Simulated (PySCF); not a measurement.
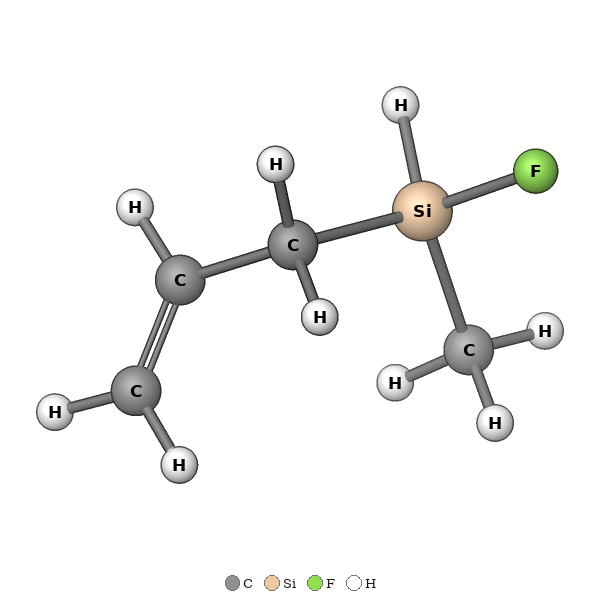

The computed structure is the end point of a GFN2-xTB optimisation. No frequency run is at hand to confirm it as a minimum. Method: PBE0/def2-SVPD, gas phase (PySCF 2.14.0). Excitations: vertical, linear response.

Question: What is the mean static polarisability?

Answer: 73.9 bohr³.

Question: Estimate the HOMO energy (Kohn–Sham orbital).

Answer: −7.32 eV.

Question: Estimate the lowest vertical singlet excitation.

Answer: 6.49 eV.

Question: Give the dipole moment at this level.

Answer: 1.66 D.

The geometry is semi-empirical. Around Si such bond lengths and angles can be off by a tenth of an ångström or more and by several degrees, and values that hang on the shape move with them.

The TDDFT PBE0/def2-SVPD run behind this (15 atoms in its input) took 23 s of wall time on one thread of Arm Neoverse V2, with a peak memory of 0.82 GiB. The host was shared with other jobs.
